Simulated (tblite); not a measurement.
# Run report: C$_{4}$H$_{6}$F$_{4}$Si (charge +1), geometry relaxation (part 1 of 2)

System: C$_{4}$H$_{6}$F$_{4}$Si, charge +1, multiplicity 2.
Method: GFN2-xTB geometry optimisation, gas phase (tblite 0.8.0).

It belongs to a series of runs on one base structure; here: electron removed.

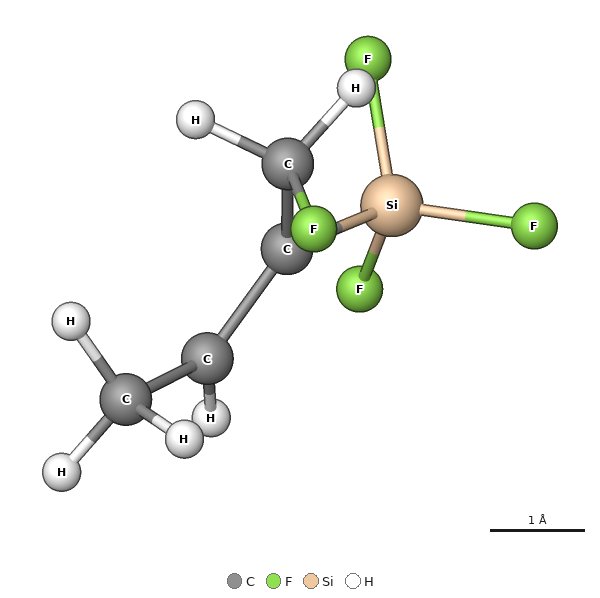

Fig. 1: The structure as given in the input (ball-and-stick view, seen at a tilt).

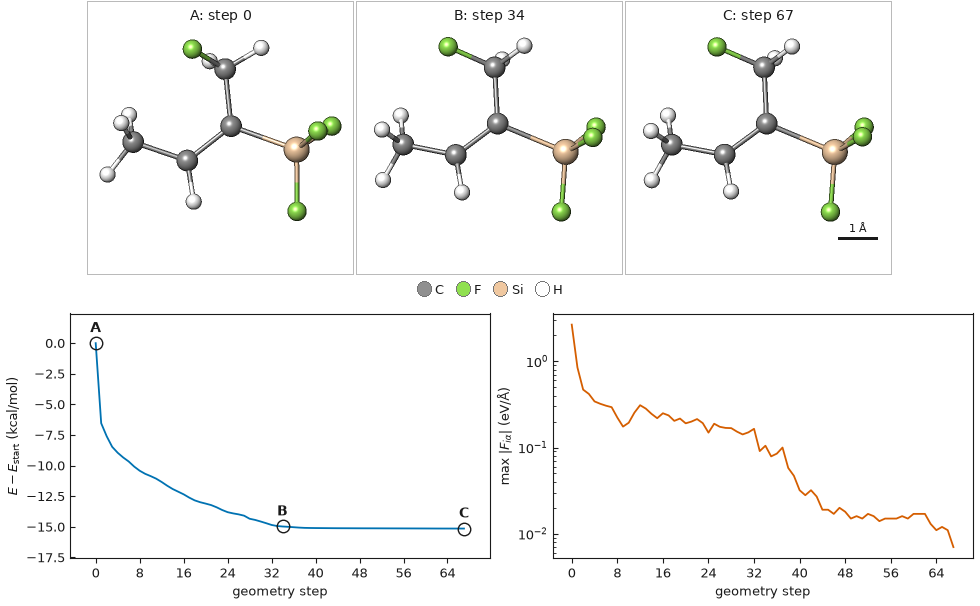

Fig. 2: Frames of the relaxation (ball-and-stick view, seen on its broad side) above the curves, on which the letters mark them (steps are counted from 0).

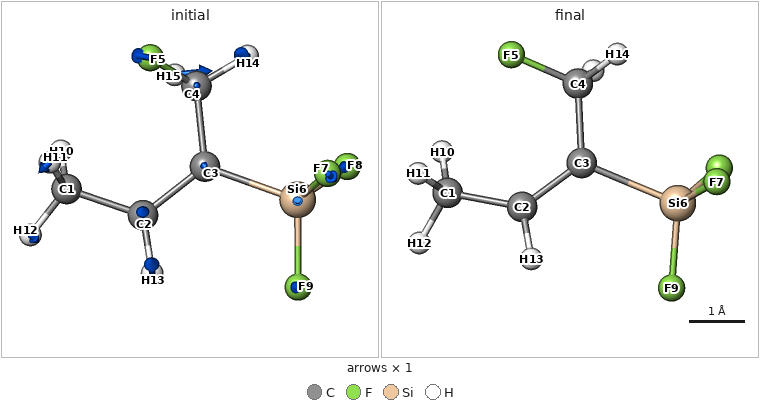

Fig. 3: Before (left) and after (right) the relaxation, at one scale (ball-and-stick view, seen on its broad side). The blue arrows give the displacements, at true length. The atom that moves furthest after the best rigid fit is H15 (0.71 Å). Largest moves by element: H 0.71 Å, F 0.69 Å, C 0.30 Å, Si 0.18 Å. Among the contacts that change: C3–Si6 1.824 → 1.914 Å, C2–C3 1.446 → 1.370 Å, Si6–F8 1.612 → 1.568 Å, C1–C2 1.490 → 1.454 Å. Among the angles that change: C1–C2–C3 122.8° → 127.5°, H11–C1–H12 108.0° → 103.8°, C2–C1–H10 111.3° → 114.7°. Over 67 geometry steps the energy falls by 15.1 kcal/mol. Largest force component: 2.7 eV/Å at the start, 0.007 eV/Å at the end. (Atoms are counted from 1 in the order of the input.)

The input that produced these results follows, with the program's output.

**Input file**
```
{"job": {"kind": "relax", "xc": "GFN2-xTB", "basis": "xTB"}, "charge": 1, "multiplicity": 2}
C      1.426700    -0.177400    -1.647000
C      0.562600    -0.812800    -0.613100
C     -0.243300    -0.048500     0.312700
C     -0.205600     1.451900     0.342300
F     -0.494200     1.961500    -0.868000
Si    -1.356500    -0.854100     1.511500
F     -2.875300    -0.578500     1.110000
F     -1.051200    -0.224200     2.963600
F     -1.059300    -2.431200     1.538400
H      2.043100     0.612300    -1.217700
H      0.796300     0.245600    -2.445200
H      2.077500    -0.924400    -2.092700
H      0.489100    -1.901700    -0.600900
H     -0.907800     1.890500     1.054100
H      0.793500     1.798900     0.630300
```

The first line tells a small driver script what to run in tblite; the rest is the geometry in Å.

Launch command:
```bash
OMP_NUM_THREADS=1 python <driver script> task.json out
```

**What the program printed**
```
step      E/eV     max force
  0    -867.83589    3.362
  1    -868.11945    0.883
  2    -868.16553    0.565
  3    -868.20303    0.463
  4    -868.22396    0.427
  5    -868.24065    0.404
  6    -868.25482    0.343
  7    -868.27287    0.329
  8    -868.28757    0.311
  9    -868.29854    0.234
 10    -868.30666    0.274
 11    -868.31566    0.291
 12    -868.32744    0.318
 13    -868.34054    0.293
 14    -868.35229    0.276
 15    -868.36170    0.258
 16    -868.37115    0.274
 17    -868.38258    0.307
 18    -868.39246    0.245
 19    -868.39900    0.257
 20    -868.40391    0.260
 21    -868.40919    0.237
 22    -868.41705    0.236
 23    -868.42657    0.253
 24    -868.43430    0.180
 25    -868.43863    0.209
 26    -868.44207    0.220
 27    -868.44674    0.201
 28    -868.45760    0.217
 29    -868.46171    0.209
 30    -868.46730    0.164
 31    -868.47327    0.167
 32    -868.47959    0.199
 33    -868.48335    0.149
 34    -868.48501    0.128
 35    -868.48612    0.089
 36    -868.48756    0.089
 37    -868.48894    0.114
 38    -868.48989    0.069
 39    -868.49029    0.056
 40    -868.49054    0.034
 41    -868.49070    0.037
 42    -868.49085    0.035
 43    -868.49101    0.028
 44    -868.49113    0.023
 45    -868.49120    0.024
 46    -868.49126    0.021
 47    -868.49134    0.022
 48    -868.49142    0.023
 49    -868.49148    0.015
 50    -868.49151    0.016
 51    -868.49155    0.016
 52    -868.49161    0.018
 53    -868.49167    0.019
 54    -868.49173    0.016
 55    -868.49178    0.016
 56    -868.49183    0.017
 57    -868.49188    0.017
 58    -868.49194    0.017
 59    -868.49200    0.017
 60    -868.49205    0.018
 61    -868.49213    0.021
 62    -868.49221    0.020
 63    -868.49226    0.014
 64    -868.49228    0.012
 65    -868.49230    0.012
 66    -868.49232    0.011
 67    -868.49234    0.008
```

**Trajectory as extended XYZ (Å, eV, eV/Å), 15 of the 68 frames kept, from step=0 to step=67**
```
15
Properties=species:S:1:pos:R:3:forces:R:3 step=0 energy=-867.83589
C     1.4267   -0.1774   -1.6470   -0.2480  -1.0950   1.2420
C     0.5626   -0.8128   -0.6131   -1.0420   1.8560   0.0510
C    -0.2433   -0.0485    0.3127    2.6680  -0.1170  -2.0430
C    -0.2056    1.4519    0.3423   -0.6300  -0.9060  -0.2880
F    -0.4942    1.9615   -0.8680    0.2880   0.3810  -0.4980
Si   -1.3565   -0.8541    1.5115   -1.2390  -1.5120   2.4120
F    -2.8753   -0.5785    1.1100    0.9310  -0.1430   0.2310
F    -1.0512   -0.2242    2.9636   -0.3290  -0.4790  -1.2090
F    -1.0593   -2.4312    1.5384   -0.2670   1.1990  -0.0750
H     2.0431    0.6123   -1.2177   -0.1720   0.3080  -0.2250
H     0.7963    0.2456   -2.4452    0.0290   0.1360   0.2050
H     2.0775   -0.9244   -2.0927    0.0160  -0.0600  -0.1520
H     0.4891   -1.9017   -0.6009   -0.1250   0.3440   0.0390
H    -0.9078    1.8905    1.0541   -0.1750   0.0450   0.1770
H     0.7935    1.7989    0.6303    0.2960   0.0430   0.1330
15
Properties=species:S:1:pos:R:3:forces:R:3 step=5 energy=-868.24065
C     1.4460   -0.2050   -1.6085    0.0380   0.0690  -0.0140
C     0.5111   -0.7626   -0.6431    0.1640   0.0360   0.2450
C    -0.1628   -0.0526    0.3097   -0.1910   0.1470  -0.1840
C    -0.2333    1.4301    0.3099    0.0180   0.1100   0.0670
F    -0.4618    1.9946   -0.8990    0.1150  -0.1040   0.0060
Si   -1.3500   -0.8879    1.5640    0.1560  -0.0370   0.0940
F    -2.8264   -0.5846    1.1226    0.1800  -0.0150   0.0210
F    -1.0697   -0.2272    2.9561   -0.0390   0.0090   0.0840
F    -1.0718   -2.4278    1.5371   -0.0110  -0.0530   0.0050
H     2.0280    0.6359   -1.2387    0.1080   0.0740   0.0450
H     0.8109    0.2352   -2.3929   -0.0960   0.0260  -0.1370
H     2.0781   -0.9418   -2.0950    0.0360  -0.0730   0.0740
H     0.4441   -1.8420   -0.6175   -0.3220  -0.1270  -0.2080
H    -0.9223    1.8684    1.0438   -0.1780  -0.0400  -0.1400
H     0.7754    1.7753    0.6295    0.0220  -0.0230   0.0430
15
Properties=species:S:1:pos:R:3:forces:R:3 step=10 energy=-868.30666
C     1.4648   -0.1951   -1.5957   -0.0620  -0.0040  -0.0230
C     0.5201   -0.7470   -0.6299   -0.1890   0.0430  -0.1940
C    -0.1766   -0.0378    0.2983    0.0580  -0.0580   0.1870
C    -0.2435    1.4454    0.3025    0.0290  -0.0590   0.0400
F    -0.4059    1.9934   -0.9231    0.0590  -0.0340   0.0340
Si   -1.2898   -0.9040    1.6004   -0.0120   0.0560  -0.0550
F    -2.7532   -0.5910    1.1339   -0.1160   0.0220  -0.0340
F    -1.0835   -0.2234    2.9936    0.1090  -0.0290   0.0860
F    -1.0730   -2.4521    1.5414    0.1220  -0.0180   0.0510
H     2.0504    0.6563   -1.2429    0.0100  -0.1340   0.0290
H     0.8062    0.2207   -2.3853    0.0890  -0.0810  -0.0260
H     2.0848   -0.9579   -2.0647    0.0340   0.1030   0.0440
H     0.3202   -1.8137   -0.6943    0.0030   0.0060  -0.1030
H    -0.9927    1.8544    0.9922   -0.0010   0.1010  -0.1560
H     0.7672    1.7596    0.6518   -0.1330   0.0870   0.1210
15
Properties=species:S:1:pos:R:3:forces:R:3 step=14 energy=-868.35229
C     1.4557   -0.1893   -1.5891    0.0560  -0.0830  -0.0440
C     0.4697   -0.7353   -0.6644    0.0010   0.0720   0.1070
C    -0.1683   -0.0458    0.3212   -0.0800   0.1760  -0.0820
C    -0.2454    1.4409    0.3109    0.0130   0.0950  -0.0220
F    -0.3376    1.9701   -0.9327    0.1380  -0.0910  -0.0360
Si   -1.2655   -0.9084    1.6325   -0.0460   0.0060  -0.0330
F    -2.7215   -0.5919    1.1359   -0.0580  -0.0180   0.0610
F    -1.0557   -0.2423    3.0346    0.0620  -0.0760  -0.0550
F    -1.0293   -2.4555    1.5649    0.0720   0.0600   0.0710
H     2.0731    0.6289   -1.2277   -0.1890   0.1350   0.1500
H     0.8269    0.1888   -2.4129    0.0670   0.0760  -0.1200
H     2.1033   -0.9403   -2.0253    0.0290  -0.2460  -0.1060
H     0.2190   -1.7851   -0.7976   -0.0060   0.0060  -0.0310
H    -1.0585    1.8847    0.9044    0.1040  -0.1420   0.0300
H     0.7295    1.7885    0.7235   -0.1630   0.0310   0.1110
15
Properties=species:S:1:pos:R:3:forces:R:3 step=19 energy=-868.39900
C     1.4577   -0.2053   -1.5938   -0.0510   0.0380   0.0110
C     0.4284   -0.7150   -0.6941    0.0060  -0.0480  -0.0990
C    -0.1826   -0.0280    0.3155   -0.0010  -0.0650  -0.0580
C    -0.2429    1.4527    0.3051    0.0080  -0.0460   0.0140
F    -0.2209    1.9388   -0.9583    0.0830   0.2170   0.1110
Si   -1.2529   -0.9049    1.6436    0.0530   0.0230  -0.0840
F    -2.7167   -0.6007    1.1624   -0.0500  -0.0400   0.0940
F    -1.0051   -0.2838    3.0584    0.0240   0.0300  -0.0310
F    -0.9599   -2.4413    1.6112    0.0210  -0.0250  -0.0060
H     2.0267    0.6257   -1.1782    0.0200  -0.0510  -0.0910
H     0.8864    0.1738   -2.4646    0.1040  -0.0140   0.0280
H     2.1122   -0.9811   -2.0041   -0.1060   0.0860   0.1270
H     0.1204   -1.7380   -0.8932   -0.0370  -0.0600   0.1190
H    -1.1083    1.8785    0.8308   -0.0650  -0.0280  -0.0920
H     0.6532    1.8367    0.8374   -0.0090  -0.0170  -0.0430
15
Properties=species:S:1:pos:R:3:forces:R:3 step=24 energy=-868.43430
C     1.4406   -0.2097   -1.5922    0.0210  -0.0640  -0.0720
C     0.3763   -0.7157   -0.7442   -0.0740   0.0580   0.0430
C    -0.2033   -0.0207    0.2807   -0.1080   0.1010  -0.0100
C    -0.2418    1.4567    0.2981   -0.0090   0.1490  -0.0200
F    -0.0740    2.0087   -0.9293   -0.0100  -0.0040   0.0680
Si   -1.2258   -0.9042    1.6338   -0.0730  -0.0750   0.1200
F    -2.7222   -0.6318    1.2361    0.0350  -0.0480   0.0400
F    -0.9479   -0.3047    3.0532    0.0490   0.1090  -0.0480
F    -0.8893   -2.4334    1.6446    0.0010   0.0040  -0.1050
H     2.0019    0.6179   -1.1645    0.0180  -0.0250   0.0220
H     0.9726    0.1637   -2.5181   -0.0840  -0.0010  -0.0300
H     2.0952   -1.0062   -1.9376    0.1320  -0.0970  -0.0300
H     0.0148   -1.7254   -0.9318    0.1280   0.0170  -0.0220
H    -1.1802    1.8518    0.7212    0.0540   0.0110  -0.0460
H     0.5787    1.8610    0.9280   -0.0790  -0.1350   0.0900
```

Timing: the GFN2-xTB geometry optimisation behind this (15 atoms in its input) took 0.38 s (wall time) on one thread of Arm Neoverse V2, with a peak memory of 0.18 GiB. The host was shared with other jobs, which can slow a run.
